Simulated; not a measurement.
# VCuS2 (NaFeO2 type): one cell, many starting occupations (series 2), part 2 of 4

DFT+U has many self-consistent solutions. How far apart do the states of VCuS2 (NaFeO2 type) lie when only the starting occupations change? Cell and atoms stay fixed. The cell was built by placing the elements on the sites of a structure type; the runs don't test whether it is the stable form.

DFT PBE+U (U = 7 eV, J = 0.9 eV on V d), plane waves, PAW.

### 3 From atoms, default search

The input, input.yaml:

```yaml
crystal:
  lattice:
    - [1.79370813, 1.03559787, 6.51184499]
    - [-1.79370813, 1.03559787, 6.51184499]
    - [0.0, -2.07119574, 6.51184499]
  atoms:
    - { symbol: Cu, position: [0.5, 0.5, 0.5] }
    - { symbol: V, position: [0.0, 0.0, 0.0], spin: 2.0 }
    - { symbol: S, position: [0.2667, 0.2667, 0.2667] }
    - { symbol: S, position: [0.7333, 0.7333, 0.7333] }
basis:
  ecutwfc: 420
  ecutrho_ratio: 4
kpoints:
  mp_grid: { grid: [6, 6, 6] }
hamiltonian:
  xc: pbe
  hubbard: { sites: [{ site: 1, l: d, u: 7.0, j: 0.9 }] }
scf:
  occupations: { method: gaussian, width: 0.05 }
output:
  forces: true
  stress: true
  eigenvalues: true
  populations: true
  hubbard: { sites: [{ site: 1, l: d }] }
  write_density: true
  write_potential: true
  elf: true
  volumetric_format: npy
magnetization:
  spin_polarized: true
```

Run with:

```
dft run input.yaml --threads 2 --pin off --max-ram 3072MiB --backend cpu --events-out ev --progress --plain --runs-dir out
```

Log:

```text
Warning: RAYON_NUM_THREADS=2 ignored (pool sized by the plan → 2); use --threads N
basis.fft_grid_basis auto: the FFT boxes are laid along the combinations [[1, -1, 0], [0, 1, 0], [0, -1, 1]] of the cell's own vectors, 3.587, 6.833 and 3.587 Å long. The dense box has 24×48×24 points. Along the cell's own vectors, as sized, it would have 48×48×48, 4.00 times as many. Of the 12 symmetry operations that the crystal satisfies within crystal.symmetry.tolerance (time reversal apart; of a slab, those that keep its plane) the dense box along the cell's own vectors carries 12, and the one as laid loses 8 of those. basis.fft_grid_basis: typed keeps the cell's own vectors: state it where this run's energies or levels are differenced outside the engine with another run's, or held beside a run that keeps those vectors. Those combinations have planes normal to reciprocal vector 3, as the cell's own vectors have. Each planar average written beside output.write_density, output.write_potential has a row for each plane of the box: 24. The volumetric files lie along those combinations, not along the cell's own vectors: a cube or XSF file states them, and fields.json those of NumPy files.
Cu: projections on atomic orbitals take those of the free atom [Ne] 3s2 3p6 3d10 4s1, of charge +0.00 (hamiltonian.pseudopotentials.projection_atoms); the dataset's partial waves leave at most 2.0e-6 of an orbital's norm unspanned inside its sphere
V: projections on atomic orbitals take those of the free atom [Ne] 3s2 3p6 3d3 4s2, of charge +0.00 (hamiltonian.pseudopotentials.projection_atoms); the dataset's partial waves leave at most 5.8e-7 of an orbital's norm unspanned inside its sphere
S: projections on atomic orbitals take those of the free atom [Ne] 3s2 3p4, of charge +0.00 (hamiltonian.pseudopotentials.projection_atoms); the dataset's partial waves leave at most 1.6e-7 of an orbital's norm unspanned inside its sphere
Engine: dft, aarch64-unknown-linux-gnu
Pseudopotentials: kind: paw
Pseudopotential: Cu, paw, valence charge 19, recommended cutoff 420 eV (normal), Cu.paw
Pseudopotential: V, paw, valence charge 13, recommended cutoff 420 eV (normal), V.paw
Pseudopotential: S, paw, valence charge 6, recommended cutoff 420 eV (normal), S.paw
Functional definition: PBE
  parameter kappa = 0.804
  parameter beta = 0.06672455060314922
  exchange = pbe_x(kappa = kappa, mu = beta*pi^2/3)
  correlation = pbe_c(beta = beta)
Crystal: 4 atoms, lattice volume = 72.577 Å³
Basis set: ecut = 420 eV, 1419 PW (Γ), FFT grids on a1−a2, a2, −a2+a3, exchange–correlation on 48×96×48 points (8 copies of the dense FFT grid, shifted against one another)
Bands: 28, of which v1, the nominal top of the filled ones, is band 22 counted from 1 (21 counted from 0)
Symmetry: 12 space group operations
Space group: R-3m (ITA 166), of the structure as read, at distance tolerance 4.2e-5 Å
Magnetic group: BNS 166.97 (UNI 1327), of the structure as read, at distance tolerance 4.2e-5 Å
k-points: 32 of 216
Non-local potential: Cu, projectors of the file, l = 0: 3, l = 1: 2, l = 2: 3, l = 3: 1
Non-local potential: V, projectors of the file, l = 0: 3, l = 1: 2, l = 2: 3, l = 3: 1
Non-local potential: S, projectors of the file, l = 0: 2, l = 1: 2, l = 2: 2
PAW form: soft (Blöchl's): semilocal exchange-correlation on the pseudo side does not see the compensation charge
PAW one-centre angular grid: Cu, 590 points (default); XC on 64 Gauss nodes
PAW one-centre angular grid: V, 590 points (default); XC on 64 Gauss nodes
PAW one-centre angular grid: S, 110 points (default); XC on 64 Gauss nodes
Initial density: superposition of atomic densities (chi_scale 0.1, normalization cell, long waves kept (reshape's long-wave potential 0.10 eV rms))
Starting moments: Σ|m| = 2 μB on 1 of 4 sites
Initial wavefunctions: pseudopotential atomic-orbital guess
Functional: x = pbe(κ = 0.804, μ = 0.2195149727645171), c = pbe(β = 0.06672455060314922)
SCF iter   1: F=—  HF=-11345.822699 eV  |F-HF|=—  |Δ(HF+E_count)|=         —  Δρ=3.49e-1 (↑3.49e-1 ↓2.63e-1)  dr2=4.02e2  dr2_m=1.45e0  M=2.388 μB ∫|m|=3.447 μB  β_m=1.00  ethr=3.10e-3  ⟨swp⟩=5.2  Hψ=7139  notcnv=0
preconditioner: auto → Kerker (q_TF=auto, 2.510 Å⁻¹)  [metal: Δε(μ)=0.004 eV  Ē_g=6.317 eV  σ=0.050 eV  W_gap=0.04  n_scr=22 (ndim 8)  ℏωp=23.1 eV  f_vac=0.000  D(μ)=22.05/eV (n_scr^D=500)]
spin=Collinear: Kerker preconditioning applied to the charge; magnetization (m = ρ↑ − ρ↓) channel mixes plain (no charge-response kernel on spin).
SCF iter   2: F=—  HF=-11355.857451 eV  |F-HF|=—  |Δ(HF+E_count)|=    1.00e1  Δρ=2.19e-1 (↑2.19e-1 ↓1.28e-1)  dr2=5.57e1  dr2_m=2.02e0  M=1.491 μB ∫|m|=1.796 μB  β_m=0.30  ethr=3.10e-3  ⟨swp⟩=4.3  Hψ=6852  notcnv=0  defer=22
SCF iter   3: F=—  HF=-11340.543856 eV  |F-HF|=—  |Δ(HF+E_count)|=    1.53e1  Δρ=1.13e-1 (↑1.13e-1 ↓6.89e-2)  dr2=1.44e1  dr2_m=4.59e-1  M=2.000 μB ∫|m|=2.442 μB  β_m=1.00  ethr=3.10e-3  ⟨swp⟩=3.3  Hψ=5076  notcnv=0  defer=83
SCF iter   4: F=—  HF=-11342.717026 eV  |F-HF|=—  |Δ(HF+E_count)|=    2.17e0  Δρ=2.23e-1 (↑2.23e-1 ↓1.33e-1)  dr2=8.98e1  dr2_m=3.40e0  M=3.484 μB ∫|m|=4.431 μB  β_m=1.00  ethr=3.10e-3  ⟨swp⟩=4.2  Hψ=4976  notcnv=0  defer=46
SCF iter   5: F=—  HF=-11338.219000 eV  |F-HF|=—  |Δ(HF+E_count)|=    4.50e0  Δρ=3.48e-2 (↑3.40e-2 ↓3.48e-2)  dr2=2.72e0  dr2_m=4.17e-1  M=2.586 μB ∫|m|=3.766 μB  β_m=0.30  ethr=3.10e-3  ⟨swp⟩=3.0  Hψ=4475  notcnv=0  defer=61
SCF iter   6: F=—  HF=-11338.767398 eV  |F-HF|=—  |Δ(HF+E_count)|=   5.48e-1  Δρ=6.22e-2 (↑6.22e-2 ↓3.07e-2)  dr2=3.20e0  dr2_m=6.19e-1  M=2.107 μB ∫|m|=3.413 μB  β_m=0.30  ethr=3.10e-3  ⟨swp⟩=2.4  Hψ=3289  notcnv=0  defer=77
Mixer restart at iter 6: flushing history
spin-set hold released at iteration 6 (site moments contracting): the magnetisation degrees of freedom join the quasi-Newton model from the next iteration; the mixer history was flushed
SCF iter   7: F=—  HF=-11338.660318 eV  |F-HF|=—  |Δ(HF+E_count)|=   1.07e-1  Δρ=2.07e-2 (↑2.07e-2 ↓1.56e-2)  dr2=3.25e-1  dr2_m=1.58e-1  M=2.183 μB ∫|m|=3.603 μB  β_m=0.37  ethr=3.10e-3  ⟨swp⟩=2.1  Hψ=3159  notcnv=0  defer=79
SCF iter   8: F=—  HF=-11338.860339 eV  |F-HF|=—  |Δ(HF+E_count)|=   2.00e-1  Δρ=2.05e-2 (↑2.05e-2 ↓1.13e-2)  dr2=3.25e-1  dr2_m=9.27e-2  M=2.131 μB ∫|m|=3.542 μB  β_m=0.50  ethr=7.39e-4  ⟨swp⟩=2.2  Hψ=3131  notcnv=0  defer=77
SCF iter   9: F=—  HF=-11339.224937 eV  |F-HF|=—  |Δ(HF+E_count)|=   3.65e-1  Δρ=2.53e-2 (↑2.53e-2 ↓6.73e-3)  dr2=7.50e-1  dr2_m=6.21e-2  M=2.265 μB ∫|m|=3.620 μB  β_m=0.79  ethr=7.38e-4  ⟨swp⟩=3.4  Hψ=2855  notcnv=0  defer=77
SCF iter  10: F=—  HF=-11339.281092 eV  |F-HF|=—  |Δ(HF+E_count)|=   5.62e-2  Δρ=1.64e-2 (↑1.64e-2 ↓5.82e-3)  dr2=2.57e-1  dr2_m=2.14e-2  M=2.183 μB ∫|m|=3.581 μB  β_m=0.79  ethr=7.38e-4  ⟨swp⟩=2.4  Hψ=2617  notcnv=0  defer=86
SCF iter  11: F=—  HF=-11339.329195 eV  |F-HF|=—  |Δ(HF+E_count)|=   4.81e-2  Δρ=2.31e-2 (↑2.31e-2 ↓3.76e-3)  dr2=4.91e-1  dr2_m=6.41e-2  M=2.243 μB ∫|m|=3.387 μB  β_m=0.59  ethr=5.84e-4  ⟨swp⟩=3.1  Hψ=2844  notcnv=0  defer=86
SCF iter  12: F=—  HF=-11339.313627 eV  |F-HF|=—  |Δ(HF+E_count)|=   1.56e-2  Δρ=1.81e-2 (↑1.81e-2 ↓3.02e-3)  dr2=3.15e-1  dr2_m=3.88e-2  M=2.227 μB ∫|m|=3.395 μB  β_m=0.80  ethr=5.84e-4  ⟨swp⟩=2.1  Hψ=2431  notcnv=0  defer=82
SCF iter  13: F=—  HF=-11339.289850 eV  |F-HF|=—  |Δ(HF+E_count)|=   2.38e-2  Δρ=6.82e-3 (↑6.82e-3 ↓1.85e-3)  dr2=5.52e-2  dr2_m=4.26e-3  M=2.208 μB ∫|m|=3.430 μB  β_m=0.90  ethr=5.84e-4  ⟨swp⟩=2.1  Hψ=1966  notcnv=0  defer=82
SCF iter  14: F=—  HF=-11339.285685 eV  |F-HF|=—  |Δ(HF+E_count)|=   4.16e-3  Δρ=1.45e-3 (↑1.45e-3 ↓6.54e-4)  dr2=3.45e-3  dr2_m=1.48e-4  M=2.200 μB ∫|m|=3.451 μB  β_m=0.95  ethr=1.25e-4  ⟨swp⟩=1.3  Hψ=2158  notcnv=0  defer=82
SCF iter  15: F=—  HF=-11339.285557 eV  |F-HF|=—  |Δ(HF+E_count)|=   1.28e-4  Δρ=2.55e-4 (↑2.55e-4 ↓1.77e-4)  dr2=1.22e-4  dr2_m=5.44e-6  M=2.198 μB ∫|m|=3.458 μB  β_m=0.97  ethr=7.85e-6  ⟨swp⟩=1.1  Hψ=1904  notcnv=0  defer=82
SCF iter  16: F=—  HF=-11339.285565 eV  |F-HF|=—  |Δ(HF+E_count)|=   7.53e-6  Δρ=7.31e-5 (↑7.31e-5 ↓3.31e-5)  dr2=5.91e-6  dr2_m=6.51e-7  M=2.196 μB ∫|m|=3.460 μB  β_m=0.99  ethr=2.77e-7  ⟨swp⟩=1.8  Hψ=1933  notcnv=0  defer=82
SCF iter  17: F=—  HF=-11339.285560 eV  |F-HF|=—  |Δ(HF+E_count)|=   4.60e-6  Δρ=2.21e-5 (↑2.21e-5 ↓4.45e-6)  dr2=4.24e-7  dr2_m=8.57e-8  M=2.195 μB ∫|m|=3.462 μB  β_m=0.99  ethr=1.34e-8  ⟨swp⟩=2.1  Hψ=2530  notcnv=0  defer=82
SCF iter  18: F=—  HF=-11339.285561 eV  |F-HF|=—  |Δ(HF+E_count)|=   4.36e-7  Δρ=1.33e-5 (↑1.33e-5 ↓4.05e-6)  dr2=1.45e-7  dr2_m=1.79e-8  M=2.195 μB ∫|m|=3.462 μB  β_m=1.00  ethr=9.64e-10  ⟨swp⟩=2.0  Hψ=2762  notcnv=0  defer=82
SCF iter  19: F=-11339.285561 eV  HF=-11339.285561 eV  |F-HF|=1.26e-8  |Δ(HF+E_count)|=   7.01e-8  Δρ=5.15e-6 (↑5.15e-6 ↓3.27e-6)  dr2=2.69e-8  dr2_m=7.44e-9  M=2.195 μB ∫|m|=3.462 μB  ethr=2.27e-10  ⟨swp⟩=12.4  Hψ=12468  notcnv=0
SCF 1 converged in 19 iterations: F = -11339.285561 eV  dr2 = 2.69e-8
SCF converged after 19 iterations
Magnetization: 2.1949 μB (23.0974 up, 20.9026 down)
Absolute magnetization: 3.4565 μB (∫|ρ↑−ρ↓|, with the PAW one-centre terms)
Spin contamination: 0.6866 ħ² per cell (⟨S²⟩ above its minimum at these occupations)
Per-site moments (μB) at R_I (Å): [(-0.20764873284437324, 1.174630797467061), (2.3365899037329747, 1.0090934701307772), (-0.1761863602282773, 1.0090934701307772), (-0.1761863602282771, 1.0090934701307772)]
Free energy (F): -11339.285561 eV
Harris-Foulkes:  -11339.285561 eV  (|F-HF|=1.26e-8)
Internal energy: -11339.280912 eV  (E = F + TS)
E sigma→0 (E₀):  -11339.283236 eV
Entropy (-TS):   -0.004649 eV (-1.162 meV/atom)
Fermi energy:    8.055873 eV
--- Per-component energies (eV) ---
  E_band       = -713.006330
  E_kinetic    = 846.839188
  E_local      = -6956.304707  (includes V_loc(G=0)·N_el)
  E_nonlocal   = 422.706399
  E_hartree    = 3059.557933
  E_xc         = -409.194793
  E_vxc        = -448.909689  (∫ρ·V_xc dr)
  E_hubbard    = 1.922230  (on-site DFT+U / exact-exchange correction)
  E_vhub       = -7.305357  (the Hubbard potential's part of the band-sum identity)
  E_paw        = -3993.393524  (= ΣΔE_a)
  E_vpaw       = -689.139466  (= ΣTr[D̂ρ^β])
  E_aug_tail   = 0.000539  (compensation charges beyond the density's cutoff)
  E_ewald      = -4311.414177
  E_smearing   = -0.004649  (= −TS)
  E_closure    = 0.000000  (closes the sum)
  Σ components = -11339.285561   (vs F -11339.285561, Δ=0.00e0)
--- DFT+U+J on-site energies (Liechtenstein; fll double counting; per corrected site; eV) ---
  site 1 (l=d): U=7.0000  J=0.9000  Tr N=3.6557  E_int=32.758309  E_dc=30.836079  E_U=1.922230
--- Forces (eV/Å), atoms counted from 1 ---
  atom   1  Cu    -0.00000000    -0.00000000    -0.00000000
  atom   2  V     -0.00000000     0.00000000     0.00000000
  atom   3  S     -0.00000000    -0.00000000    -2.62214384
  atom   4  S      0.00000000     0.00000000     2.62214384
  max |Σ_I F_I| component: 4.44e-16 eV/Å
--- Stress (GPa, compression-positive) ---
        5.658983       0.000000       0.000000
        0.000000       5.658983      -0.000000
        0.000000      -0.000000      -3.067224
  P = ⅓ Tr σ = 2.7502 GPa (27.502 kbar)
--- Band table (eV; the first three rows and the last of 64) ---
  k-point 0 ↑: bands = ["-102.9320", "-60.3520", "-60.3520", "-60.3268", "-55.3550", "-29.2547", "-29.2453", "-29.2453", "-4.9357", "-3.4459", "2.3400", "4.8554", "4.8554", "6.1504", "6.5728", "6.5728", "6.9285", "6.9285", "7.0357", "7.4595", "7.6968", "7.6968", "8.2187", "8.2187", "10.5570", "13.6098", "13.6272", "13.6272"]
  k-point 1 ↑: bands = ["-102.9319", "-60.3522", "-60.3521", "-60.3268", "-55.3540", "-29.2565", "-29.2529", "-29.2479", "-4.6583", "-3.3326", "2.7294", "4.2728", "5.0465", "6.1454", "6.2506", "6.4906", "6.5232", "6.8846", "6.9369", "7.0987", "7.3735", "7.5298", "8.2410", "8.3164", "11.1450", "12.9848", "13.4210", "14.6660"]
  k-point 2 ↑: bands = ["-102.9318", "-60.3526", "-60.3522", "-60.3268", "-55.3523", "-29.2784", "-29.2531", "-29.2493", "-3.9704", "-3.1427", "3.1362", "3.8705", "4.6809", "5.4668", "5.7871", "6.2830", "6.6227", "6.8122", "6.8968", "7.1158", "7.2045", "7.2349", "8.0346", "8.0664", "11.1202", "13.2865", "13.9306", "14.2592"]
  k-point 31 ↓: bands = ["-103.2132", "-60.6229", "-60.6229", "-60.6058", "-52.8888", "-26.8142", "-26.8049", "-26.8049", "-4.8768", "-3.8594", "4.5980", "4.8180", "6.3015", "6.3015", "6.5393", "6.5393", "6.7108", "6.7263", "6.7263", "8.3444", "8.3444", "12.1194", "13.3002", "13.3002", "13.8288", "14.4804", "14.5531", "14.5531"]
Occupation matrices written to <dir>
--- Löwdin populations: 4 sites ---
  site symbol       q [e]    m [muB]
     0     Cu     18.3367    -0.1592
     1      V     12.1622     2.8560
     2      S      6.6491    -0.2694
     3      S      6.6491    -0.2694
  spilling = 0.004608 (of n_electrons = 44.000000)
--- Occupation matrices: 1 shell (run DFT+U table (all-electron-ortho-atomic); ε = 4.39e-3) ---
  V1 d_3D: site group D3d (-3m)
  V1 d_3D up     Tr n = 3.2352  λ = 0.174 0.174 0.957 0.965 0.965  [2× xz 0.33 (Eg 1.00) Eg(1.00) | z2 1.00 (T2g 1.00) A1g(1.00) | 2× x2-y2 0.33 (T2g 1.00) Eg(1.00)]
  V1 d_3D dn     Tr n = 0.4206  λ = 0.027 0.031 0.031 0.166 0.166  [3× z2 0.33 (T2g 1.00) Eg(0.67) | 2× xz 0.32 (Eg 1.00) Eg(1.00)]
  Tr n, λ and their labels are of the run-group-symmetrised matrices; stabiliser: 12 of 24 elements of G0×{1,Θ} (closed), max defect 2.1e-15 at τ = 9.3e-4
```

It took 19 s on 2 threads of Arm Neoverse N1, shared host; peak memory 0.48 GiB.

End state: no gap, pressure 2.8 GPa, moments in spheres Cu -0.21; V 2.34; S -0.18 μB, largest force component 2.62 eV/Å, 12 symmetry operations imposed.

How the shells are filled (orbitals counted by the eigenvalues of the occupation matrices):

| shell | channel | electrons | over 0.8 | 0.2 to 0.8 | under 0.2 |
| --- | --- | --- | --- | --- | --- |
| V 3d (atom 2) | up | 3.24 | 3 | 0 | 2 |
| V 3d (atom 2) | down | 0.42 | 0 | 0 | 5 |

Axes a, b and c in the maps are those of this run's conventional cell (a, b, c = 3.587, 3.587, 19.536 Å).

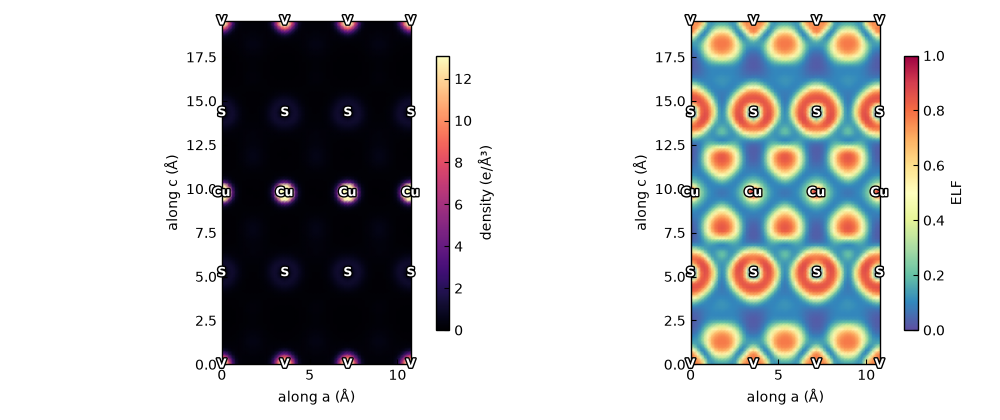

Density (left) and ELF (right) in a lattice plane of the grid's cell (edges 3.59 and 19.54 Å, at 0.000 of the third edge), which holds Cu and V and S. Only atoms in the plane are labelled; the density scale stops at 13.10 e/Å³. Both are smooth fields of the valence electrons: close to the nuclei they are not physical.

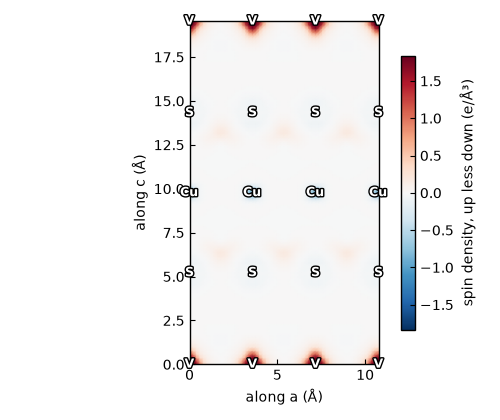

Spin density in a lattice plane of the grid's cell (edges 3.59 and 19.54 Å, at 0.000 of the third edge), which holds Cu and V and S.

Outside the cores ELF peaks at 0.89 on the S–V line, 0.8 Å from S; 0.89 in the shell around S, 0.8 Å from S.

(Part 2 of 4 ends here.)
